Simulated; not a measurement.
**Molecular dynamics of BSiNH₆Cl₂ (part 1 of 5)**

System: BSiNH₆Cl₂.
Method: RKS revPBE-D4/6-31G*.

It belongs to a series of runs on one base structure; here: dynamics from the highest image of the converged band. Figures and captions count atoms from 1; the log counts them from 0 in places.

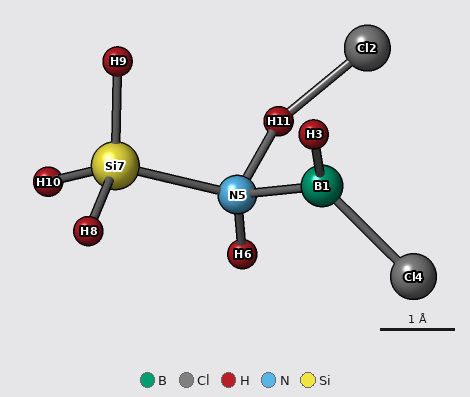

*The structure as given in the input (ball-and-stick view, seen at a tilt; atoms are numbered from 1 in the order of the input).*

Bond lengths as drawn: B–Cl 1.77 Å, B–H 1.19 Å, B–N 1.52 Å, Cl–H 1.58 Å, H–N 1.03 to 1.31 Å, H–Si 1.49 to 1.50 Å and N–Si 1.81 Å.

## Summary

| quantity | value |
| --- | --- |
| outcome | finished |
| mean temperature over the second half | 548 K |
| trajectory | 200 steps, 100 fs |
| ensemble | nve |
| temperature in the input | 300.0 K |
| time step | 0.5 fs |
| potential energy (last step) | −35181.3556 eV |
| mean-field energy (last step) | −35180.7018 eV |
| largest force (length of the vector) (last step) | 1.360 eV/Å |
| hardware | 2 threads of Arm Neoverse V1, 24 GiB of memory available, shared host |
| wall time | 7.2 min (CPU time 14 min) |
| peak memory | 0.14 GiB |

## Remarks

So short a trajectory is not equilibrated.

## Input
```yaml
crystal:
  periodic: [false, false, false]
  atoms:
    - { symbol: B, position_ang: [0.052169, -0.673122, 0.003142] }
    - { symbol: Cl, position_ang: [-0.833819, 1.246587, 1.458422] }
    - { symbol: H, position_ang: [1.200832, -0.352522, 0.075088] }
    - { symbol: Cl, position_ang: [-0.799622, -0.652341, -1.543018] }
    - { symbol: "N", position_ang: [-0.557792, -1.482569, 1.131217] }
    - { symbol: H, position_ang: [-1.438606, -1.945566, 0.871996] }
    - { symbol: Si, position_ang: [0.540603, -2.441257, 2.210504] }
    - { symbol: H, position_ang: [1.307631, -3.440527, 1.404198] }
    - { symbol: H, position_ang: [1.453468, -1.459621, 2.860098] }
    - { symbol: H, position_ang: [-0.337936, -3.131711, 3.203368] }
    - { symbol: H, position_ang: [-0.869726, -0.31795, 1.639586] }
basis:
  gaussian: { orbitals: "6-31G*" }
hamiltonian:
  xc: revpbe
  dispersion: d4
md:
  timestep: 0.5
  n_steps: 200
  ensemble: nve
  temperature: 300.0
  initial_velocities: maxwell_boltzmann
  seed: 3613
```

Command:
```bash
dft run input.yaml --threads 2 --pin off --max-ram 3072MiB --backend cpu --events-out ev --progress --plain --runs-dir out
```

## What the program printed
```
Engine: dft, aarch64-unknown-linux-gnu
Functional definition: revPBE
  parameter kappa = 1.245
  parameter beta = 0.06672455060314922
  exchange = pbe_x(kappa = kappa, mu = beta*pi^2/3)
  correlation = pbe_c(beta = beta)
1253 factors; their error is unknown
mean field evaluation 1: about -35175.4150 eV, gradient 4.9e1 eV
mean field evaluation 2: about -35164.4054 eV, gradient 8.4e1 eV
mean field evaluation 4: about -35180.3282 eV, gradient 5.2e0 eV
mean field evaluation 8: about -35180.3374 eV, gradient 2.2e-1 eV
mean field evaluation 16: about -35180.3375 eV, gradient 1.7e-5 eV
mean field -35180.33752137 eV, -1292.8535578212 hartree, gradient 1.7e-5 eV, S^2 0.000000; 0 other end points of the search recorded, 0 dependent functions left out
the calculation of the forces begins
reference -35180.33756782 eV, -1292.8535595281 hartree; 33, 33 occupied and 66, 66 virtual orbitals, 1253 factors
md step     0: t =     0.00 fs  T =   300.0 K  F+E_penalty+E_count = -35181.18258421 eV  E_kin = 0.349002 eV  conserved = -35180.83358221 eV  (28 SCF iters)
these checks for a lower state are left out or cut short: starts, cluster_reference, orbital_swaps, neighbouring_geometries, increment
1253 factors; their error is unknown
mean field -35180.33180304 eV, -1292.8533476765 hartree, gradient 1.1e-5 eV, S^2 0.000000; 0 other end points of the search recorded, 0 dependent functions left out
the calculation of the forces begins
reference -35180.33184949 eV, -1292.8533493834 hartree; 33, 33 occupied and 66, 66 virtual orbitals, 1253 factors
md step     1: t =     0.50 fs  T =   296.3 K  F+E_penalty+E_count = -35181.17828748 eV  E_kin = 0.344753 eV  conserved = -35180.83353490 eV  (31 SCF iters, 3 dispersion substeps)
[... from here on the SCF iterations and repeated set-up lines of each step are left out, up to the last step ...]
md step     2: t =     1.00 fs  T =   286.0 K  F+E_penalty+E_count = -35181.16608323 eV  E_kin = 0.332677 eV  conserved = -35180.83340604 eV  (32 SCF iters, 3 dispersion substeps)
md step     3: t =     1.50 fs  T =   270.5 K  F+E_penalty+E_count = -35181.14797057 eV  E_kin = 0.314728 eV  conserved = -35180.83324263 eV  (32 SCF iters, 3 dispersion substeps)
md step     4: t =     2.00 fs  T =   252.2 K  F+E_penalty+E_count = -35181.12648305 eV  E_kin = 0.293376 eV  conserved = -35180.83310749 eV  (32 SCF iters, 3 dispersion substeps)
md step     5: t =     2.50 fs  T =   232.7 K  F+E_penalty+E_count = -35181.10373150 eV  E_kin = 0.270686 eV  conserved = -35180.83304591 eV  (31 SCF iters, 3 dispersion substeps)
md step     6: t =     3.00 fs  T =   212.9 K  F+E_penalty+E_count = -35181.08072274 eV  E_kin = 0.247665 eV  conserved = -35180.83305771 eV  (32 SCF iters, 3 dispersion substeps)
md step     7: t =     3.50 fs  T =   192.8 K  F+E_penalty+E_count = -35181.05734755 eV  E_kin = 0.224246 eV  conserved = -35180.83310144 eV  (32 SCF iters, 3 dispersion substeps)
md step     8: t =     4.00 fs  T =   171.8 K  F+E_penalty+E_count = -35181.03299149 eV  E_kin = 0.199868 eV  conserved = -35180.83312393 eV  (31 SCF iters, 3 dispersion substeps)
md step     9: t =     4.50 fs  T =   149.8 K  F+E_penalty+E_count = -35181.00734057 eV  E_kin = 0.174250 eV  conserved = -35180.83309095 eV  (32 SCF iters, 3 dispersion substeps)
md step    10: t =     5.00 fs  T =   127.1 K  F+E_penalty+E_count = -35180.98091605 eV  E_kin = 0.147916 eV  conserved = -35180.83299960 eV  (32 SCF iters, 3 dispersion substeps)
md step    11: t =     5.50 fs  T =   105.1 K  F+E_penalty+E_count = -35180.95513277 eV  E_kin = 0.122260 eV  conserved = -35180.83287320 eV  (31 SCF iters, 3 dispersion substeps)
md step    12: t =     6.00 fs  T =    85.3 K  F+E_penalty+E_count = -35180.93196064 eV  E_kin = 0.099216 eV  conserved = -35180.83274481 eV  (32 SCF iters, 3 dispersion substeps)
md step    13: t =     6.50 fs  T =    69.4 K  F+E_penalty+E_count = -35180.91341551 eV  E_kin = 0.080771 eV  conserved = -35180.83264457 eV  (32 SCF iters, 3 dispersion substeps)
md step    14: t =     7.00 fs  T =    58.9 K  F+E_penalty+E_count = -35180.90107966 eV  E_kin = 0.068486 eV  conserved = -35180.83259330 eV  (31 SCF iters, 3 dispersion substeps)
md step    15: t =     7.50 fs  T =    54.3 K  F+E_penalty+E_count = -35180.89576819 eV  E_kin = 0.063169 eV  conserved = -35180.83259935 eV  (32 SCF iters, 3 dispersion substeps)
md step    16: t =     8.00 fs  T =    55.6 K  F+E_penalty+E_count = -35180.89739116 eV  E_kin = 0.064733 eV  conserved = -35180.83265862 eV  (30 SCF iters, 3 dispersion substeps)
md step    17: t =     8.50 fs  T =    62.1 K  F+E_penalty+E_count = -35180.90502054 eV  E_kin = 0.072265 eV  conserved = -35180.83275529 eV  (29 SCF iters, 3 dispersion substeps)
md step    18: t =     9.00 fs  T =    72.5 K  F+E_penalty+E_count = -35180.91715357 eV  E_kin = 0.084292 eV  conserved = -35180.83286175 eV  (32 SCF iters, 3 dispersion substeps)
md step    19: t =     9.50 fs  T =    85.3 K  F+E_penalty+E_count = -35180.93214406 eV  E_kin = 0.099198 eV  conserved = -35180.83294597 eV  (32 SCF iters, 3 dispersion substeps)
md step    20: t =    10.00 fs  T =    99.5 K  F+E_penalty+E_count = -35180.94870268 eV  E_kin = 0.115721 eV  conserved = -35180.83298147 eV  (32 SCF iters, 3 dispersion substeps)
md step    21: t =    10.50 fs  T =   114.6 K  F+E_penalty+E_count = -35180.96629578 eV  E_kin = 0.133334 eV  conserved = -35180.83296190 eV  (32 SCF iters, 3 dispersion substeps)
md step    22: t =    11.00 fs  T =   130.9 K  F+E_penalty+E_count = -35180.98522284 eV  E_kin = 0.152312 eV  conserved = -35180.83291129 eV  (31 SCF iters, 3 dispersion substeps)
md step    23: t =    11.50 fs  T =   149.0 K  F+E_penalty+E_count = -35181.00623201 eV  E_kin = 0.173353 eV  conserved = -35180.83287854 eV  (30 SCF iters, 3 dispersion substeps)
md step    24: t =    12.00 fs  T =   169.2 K  F+E_penalty+E_count = -35181.02977632 eV  E_kin = 0.196864 eV  conserved = -35180.83291194 eV  (30 SCF iters, 3 dispersion substeps)
md step    25: t =    12.50 fs  T =   191.1 K  F+E_penalty+E_count = -35181.05529700 eV  E_kin = 0.222270 eV  conserved = -35180.83302724 eV  (31 SCF iters, 3 dispersion substeps)
md step    26: t =    13.00 fs  T =   213.0 K  F+E_penalty+E_count = -35181.08099770 eV  E_kin = 0.247802 eV  conserved = -35180.83319545 eV  (30 SCF iters, 3 dispersion substeps)
md step    27: t =    13.50 fs  T =   232.9 K  F+E_penalty+E_count = -35181.10429475 eV  E_kin = 0.270937 eV  conserved = -35180.83335770 eV  (30 SCF iters, 3 dispersion substeps)
md step    28: t =    14.00 fs  T =   248.6 K  F+E_penalty+E_count = -35181.12270496 eV  E_kin = 0.289245 eV  conserved = -35180.83345951 eV  (31 SCF iters, 3 dispersion substeps)
md step    29: t =    14.50 fs  T =   258.9 K  F+E_penalty+E_count = -35181.13468159 eV  E_kin = 0.301206 eV  conserved = -35180.83347529 eV  (31 SCF iters, 3 dispersion substeps)
md step    30: t =    15.00 fs  T =   263.6 K  F+E_penalty+E_count = -35181.14002350 eV  E_kin = 0.306613 eV  conserved = -35180.83341084 eV  (30 SCF iters, 3 dispersion substeps)
md step    31: t =    15.50 fs  T =   263.5 K  F+E_penalty+E_count = -35181.13978422 eV  E_kin = 0.306489 eV  conserved = -35180.83329523 eV  (30 SCF iters, 3 dispersion substeps)
md step    32: t =    16.00 fs  T =   260.2 K  F+E_penalty+E_count = -35181.13582546 eV  E_kin = 0.302661 eV  conserved = -35180.83316459 eV  (30 SCF iters, 3 dispersion substeps)
md step    33: t =    16.50 fs  T =   255.5 K  F+E_penalty+E_count = -35181.13024296 eV  E_kin = 0.297191 eV  conserved = -35180.83305216 eV  (31 SCF iters, 3 dispersion substeps)
md step    34: t =    17.00 fs  T =   250.9 K  F+E_penalty+E_count = -35181.12483221 eV  E_kin = 0.291851 eV  conserved = -35180.83298104 eV  (30 SCF iters, 3 dispersion substeps)
md step    35: t =    17.50 fs  T =   247.3 K  F+E_penalty+E_count = -35181.12070211 eV  E_kin = 0.287737 eV  conserved = -35180.83296486 eV  (31 SCF iters, 3 dispersion substeps)
md step    36: t =    18.00 fs  T =   245.1 K  F+E_penalty+E_count = -35181.11807903 eV  E_kin = 0.285078 eV  conserved = -35180.83300104 eV  (28 SCF iters, 3 dispersion substeps)
md step    37: t =    18.50 fs  T =   243.5 K  F+E_penalty+E_count = -35181.11635462 eV  E_kin = 0.283283 eV  conserved = -35180.83307134 eV  (31 SCF iters, 3 dispersion substeps)
md step    38: t =    19.00 fs  T =   241.8 K  F+E_penalty+E_count = -35181.11438788 eV  E_kin = 0.281245 eV  conserved = -35180.83314314 eV  (32 SCF iters, 3 dispersion substeps)
md step    39: t =    19.50 fs  T =   238.8 K  F+E_penalty+E_count = -35181.11102845 eV  E_kin = 0.277850 eV  conserved = -35180.83317812 eV  (31 SCF iters, 3 dispersion substeps)
md step    40: t =    20.00 fs  T =   234.3 K  F+E_penalty+E_count = -35181.10571712 eV  E_kin = 0.272569 eV  conserved = -35180.83314775 eV  (31 SCF iters, 3 dispersion substeps)
md step    41: t =    20.50 fs  T =   228.5 K  F+E_penalty+E_count = -35181.09890859 eV  E_kin = 0.265855 eV  conserved = -35180.83305366 eV  (31 SCF iters, 3 dispersion substeps)
md step    42: t =    21.00 fs  T =   222.7 K  F+E_penalty+E_count = -35181.09203089 eV  E_kin = 0.259096 eV  conserved = -35180.83293461 eV  (31 SCF iters, 3 dispersion substeps)
md step    43: t =    21.50 fs  T =   218.4 K  F+E_penalty+E_count = -35181.08688517 eV  E_kin = 0.254035 eV  conserved = -35180.83285009 eV  (31 SCF iters, 3 dispersion substeps)
md step    44: t =    22.00 fs  T =   216.5 K  F+E_penalty+E_count = -35181.08474719 eV  E_kin = 0.251904 eV  conserved = -35180.83284359 eV  (31 SCF iters, 3 dispersion substeps)
md step    45: t =    22.50 fs  T =   217.3 K  F+E_penalty+E_count = -35181.08571713 eV  E_kin = 0.252805 eV  conserved = -35180.83291173 eV  (32 SCF iters, 3 dispersion substeps)
md step    46: t =    23.00 fs  T =   219.8 K  F+E_penalty+E_count = -35181.08876530 eV  E_kin = 0.255759 eV  conserved = -35180.83300665 eV  (31 SCF iters, 3 dispersion substeps)
md step    47: t =    23.50 fs  T =   223.0 K  F+E_penalty+E_count = -35181.09244376 eV  E_kin = 0.259375 eV  conserved = -35180.83306859 eV  (32 SCF iters, 3 dispersion substeps)
md step    48: t =    24.00 fs  T =   225.8 K  F+E_penalty+E_count = -35181.09578560 eV  E_kin = 0.262723 eV  conserved = -35180.83306294 eV  (32 SCF iters, 3 dispersion substeps)
md step    49: t =    24.50 fs  T =   228.5 K  F+E_penalty+E_count = -35181.09885092 eV  E_kin = 0.265858 eV  conserved = -35180.83299260 eV  (32 SCF iters, 3 dispersion substeps)
md step    50: t =    25.00 fs  T =   231.9 K  F+E_penalty+E_count = -35181.10269588 eV  E_kin = 0.269805 eV  conserved = -35180.83289071 eV  (30 SCF iters, 3 dispersion substeps)
md step    51: t =    25.50 fs  T =   237.3 K  F+E_penalty+E_count = -35181.10888038 eV  E_kin = 0.276080 eV  conserved = -35180.83280052 eV  (30 SCF iters, 3 dispersion substeps)
md step    52: t =    26.00 fs  T =   245.9 K  F+E_penalty+E_count = -35181.11880570 eV  E_kin = 0.286048 eV  conserved = -35180.83275760 eV  (31 SCF iters, 3 dispersion substeps)
md step    53: t =    26.50 fs  T =   258.2 K  F+E_penalty+E_count = -35181.13314692 eV  E_kin = 0.300365 eV  conserved = -35180.83278218 eV  (31 SCF iters, 3 dispersion substeps)
md step    54: t =    27.00 fs  T =   273.9 K  F+E_penalty+E_count = -35181.15152887 eV  E_kin = 0.318654 eV  conserved = -35180.83287514 eV  (28 SCF iters, 3 dispersion substeps)
md step    55: t =    27.50 fs  T =   291.8 K  F+E_penalty+E_count = -35181.17250763 eV  E_kin = 0.339489 eV  conserved = -35180.83301907 eV  (30 SCF iters, 3 dispersion substeps)
md step    56: t =    28.00 fs  T =   310.0 K  F+E_penalty+E_count = -35181.19385476 eV  E_kin = 0.360675 eV  conserved = -35180.83317962 eV  (31 SCF iters, 3 dispersion substeps)
md step    57: t =    28.50 fs  T =   326.5 K  F+E_penalty+E_count = -35181.21310958 eV  E_kin = 0.379799 eV  conserved = -35180.83331043 eV  (31 SCF iters, 3 dispersion substeps)
md step    58: t =    29.00 fs  T =   339.5 K  F+E_penalty+E_count = -35181.22830858 eV  E_kin = 0.394944 eV  conserved = -35180.83336494 eV  (31 SCF iters, 3 dispersion substeps)
md step    59: t =    29.50 fs  T =   348.5 K  F+E_penalty+E_count = -35181.23870356 eV  E_kin = 0.405389 eV  conserved = -35180.83331492 eV  (31 SCF iters, 3 dispersion substeps)
md step    60: t =    30.00 fs  T =   354.2 K  F+E_penalty+E_count = -35181.24517655 eV  E_kin = 0.412007 eV  conserved = -35180.83316959 eV  (30 SCF iters, 3 dispersion substeps)
md step    61: t =    30.50 fs  T =   358.5 K  F+E_penalty+E_count = -35181.25005283 eV  E_kin = 0.417067 eV  conserved = -35180.83298586 eV  (30 SCF iters, 3 dispersion substeps)
md step    62: t =    31.00 fs  T =   363.9 K  F+E_penalty+E_count = -35181.25620604 eV  E_kin = 0.423358 eV  conserved = -35180.83284802 eV  (30 SCF iters, 3 dispersion substeps)
md step    63: t =    31.50 fs  T =   372.2 K  F+E_penalty+E_count = -35181.26577189 eV  E_kin = 0.432948 eV  conserved = -35180.83282378 eV  (30 SCF iters, 3 dispersion substeps)
md step    64: t =    32.00 fs  T =   383.6 K  F+E_penalty+E_count = -35181.27913157 eV  E_kin = 0.446208 eV  conserved = -35180.83292329 eV  (30 SCF iters, 3 dispersion substeps)
md step    65: t =    32.50 fs  T =   396.8 K  F+E_penalty+E_count = -35181.29476068 eV  E_kin = 0.461666 eV  conserved = -35180.83309484 eV  (30 SCF iters, 3 dispersion substeps)
md step    66: t =    33.00 fs  T =   409.8 K  F+E_penalty+E_count = -35181.31000878 eV  E_kin = 0.476749 eV  conserved = -35180.83325928 eV  (31 SCF iters, 3 dispersion substeps)
md step    67: t =    33.50 fs  T =   420.3 K  F+E_penalty+E_count = -35181.32230719 eV  E_kin = 0.488953 eV  conserved = -35180.83335409 eV  (31 SCF iters, 3 dispersion substeps)
md step    68: t =    34.00 fs  T =   427.0 K  F+E_penalty+E_count = -35181.33014792 eV  E_kin = 0.496791 eV  conserved = -35180.83335642 eV  (31 SCF iters, 3 dispersion substeps)
md step    69: t =    34.50 fs  T =   430.0 K  F+E_penalty+E_count = -35181.33346263 eV  E_kin = 0.500182 eV  conserved = -35180.83328043 eV  (31 SCF iters, 3 dispersion substeps)
md step    70: t =    35.00 fs  T =   430.0 K  F+E_penalty+E_count = -35181.33342304 eV  E_kin = 0.500261 eV  conserved = -35180.83316163 eV  (31 SCF iters, 3 dispersion substeps)
md step    71: t =    35.50 fs  T =   428.8 K  F+E_penalty+E_count = -35181.33190357 eV  E_kin = 0.498865 eV  conserved = -35180.83303822 eV  (31 SCF iters, 3 dispersion substeps)
md step    72: t =    36.00 fs  T =   428.0 K  F+E_penalty+E_count = -35181.33087016 eV  E_kin = 0.497929 eV  conserved = -35180.83294165 eV  (31 SCF iters, 3 dispersion substeps)
md step    73: t =    36.50 fs  T =   428.9 K  F+E_penalty+E_count = -35181.33186335 eV  E_kin = 0.498970 eV  conserved = -35180.83289309 eV  (28 SCF iters, 3 dispersion substeps)
md step    74: t =    37.00 fs  T =   432.2 K  F+E_penalty+E_count = -35181.33565690 eV  E_kin = 0.502757 eV  conserved = -35180.83290015 eV  (31 SCF iters, 3 dispersion substeps)
md step    75: t =    37.50 fs  T =   437.7 K  F+E_penalty+E_count = -35181.34213578 eV  E_kin = 0.509180 eV  conserved = -35180.83295586 eV  (31 SCF iters, 3 dispersion substeps)
md step    76: t =    38.00 fs  T =   444.7 K  F+E_penalty+E_count = -35181.35041502 eV  E_kin = 0.517377 eV  conserved = -35180.83303829 eV  (31 SCF iters, 3 dispersion substeps)
md step    77: t =    38.50 fs  T =   452.2 K  F+E_penalty+E_count = -35181.35919937 eV  E_kin = 0.526086 eV  conserved = -35180.83311379 eV  (31 SCF iters, 3 dispersion substeps)
md step    78: t =    39.00 fs  T =   459.2 K  F+E_penalty+E_count = -35181.36731833 eV  E_kin = 0.534171 eV  conserved = -35180.83314732 eV  (31 SCF iters, 3 dispersion substeps)
md step    79: t =    39.50 fs  T =   465.2 K  F+E_penalty+E_count = -35181.37426415 eV  E_kin = 0.541144 eV  conserved = -35180.83312010 eV  (31 SCF iters, 3 dispersion substeps)
md step    80: t =    40.00 fs  T =   470.6 K  F+E_penalty+E_count = -35181.38046853 eV  E_kin = 0.547424 eV  conserved = -35180.83304486 eV  (31 SCF iters, 3 dispersion substeps)
md step    81: t =    40.50 fs  T =   476.3 K  F+E_penalty+E_count = -35181.38709849 eV  E_kin = 0.554134 eV  conserved = -35180.83296479 eV  (30 SCF iters, 3 dispersion substeps)
md step    82: t =    41.00 fs  T =   483.5 K  F+E_penalty+E_count = -35181.39539853 eV  E_kin = 0.562469 eV  conserved = -35180.83292916 eV  (30 SCF iters, 3 dispersion substeps)
md step    83: t =    41.50 fs  T =   492.5 K  F+E_penalty+E_count = -35181.40594351 eV  E_kin = 0.572983 eV  conserved = -35180.83296067 eV  (30 SCF iters, 3 dispersion substeps)
md step    84: t =    42.00 fs  T =   503.1 K  F+E_penalty+E_count = -35181.41829142 eV  E_kin = 0.585251 eV  conserved = -35180.83304003 eV  (31 SCF iters, 3 dispersion substeps)
md step    85: t =    42.50 fs  T =   514.2 K  F+E_penalty+E_count = -35181.43126051 eV  E_kin = 0.598138 eV  conserved = -35180.83312239 eV  (31 SCF iters, 3 dispersion substeps)
md step    86: t =    43.00 fs  T =   524.7 K  F+E_penalty+E_count = -35181.44359325 eV  E_kin = 0.610423 eV  conserved = -35180.83317009 eV  (31 SCF iters, 3 dispersion substeps)
md step    87: t =    43.50 fs  T =   534.1 K  F+E_penalty+E_count = -35181.45453104 eV  E_kin = 0.621358 eV  conserved = -35180.83317336 eV  (31 SCF iters, 3 dispersion substeps)
md step    88: t =    44.00 fs  T =   542.3 K  F+E_penalty+E_count = -35181.46398437 eV  E_kin = 0.630837 eV  conserved = -35180.83314718 eV  (31 SCF iters, 3 dispersion substeps)
md step    89: t =    44.50 fs  T =   549.5 K  F+E_penalty+E_count = -35181.47232247 eV  E_kin = 0.639207 eV  conserved = -35180.83311592 eV  (31 SCF iters, 3 dispersion substeps)
md step    90: t =    45.00 fs  T =   556.1 K  F+E_penalty+E_count = -35181.48000729 eV  E_kin = 0.646908 eV  conserved = -35180.83309901 eV  (31 SCF iters, 3 dispersion substeps)
md step    91: t =    45.50 fs  T =   562.3 K  F+E_penalty+E_count = -35181.48728430 eV  E_kin = 0.654179 eV  conserved = -35180.83310564 eV  (31 SCF iters, 3 dispersion substeps)
md step    92: t =    46.00 fs  T =   568.1 K  F+E_penalty+E_count = -35181.49401817 eV  E_kin = 0.660880 eV  conserved = -35180.83313798 eV  (28 SCF iters, 3 dispersion substeps)
md step    93: t =    46.50 fs  T =   572.9 K  F+E_penalty+E_count = -35181.49965801 eV  E_kin = 0.666467 eV  conserved = -35180.83319109 eV  (31 SCF iters, 3 dispersion substeps)
md step    94: t =    47.00 fs  T =   576.0 K  F+E_penalty+E_count = -35181.50331367 eV  E_kin = 0.670059 eV  conserved = -35180.83325481 eV  (31 SCF iters, 3 dispersion substeps)
md step    95: t =    47.50 fs  T =   576.5 K  F+E_penalty+E_count = -35181.50393519 eV  E_kin = 0.670625 eV  conserved = -35180.83331048 eV  (31 SCF iters, 3 dispersion substeps)
md step    96: t =    48.00 fs  T =   573.6 K  F+E_penalty+E_count = -35181.50061759 eV  E_kin = 0.667284 eV  conserved = -35180.83333340 eV  (31 SCF iters, 3 dispersion substeps)
md step    97: t =    48.50 fs  T =   567.1 K  F+E_penalty+E_count = -35181.49299899 eV  E_kin = 0.659700 eV  conserved = -35180.83329876 eV  (31 SCF iters, 3 dispersion substeps)
md step    98: t =    49.00 fs  T =   557.4 K  F+E_penalty+E_count = -35181.48163597 eV  E_kin = 0.648439 eV  conserved = -35180.83319680 eV  (31 SCF iters, 3 dispersion substeps)
md step    99: t =    49.50 fs  T =   545.9 K  F+E_penalty+E_count = -35181.46813355 eV  E_kin = 0.635087 eV  conserved = -35180.83304690 eV  (31 SCF iters, 3 dispersion substeps)
```
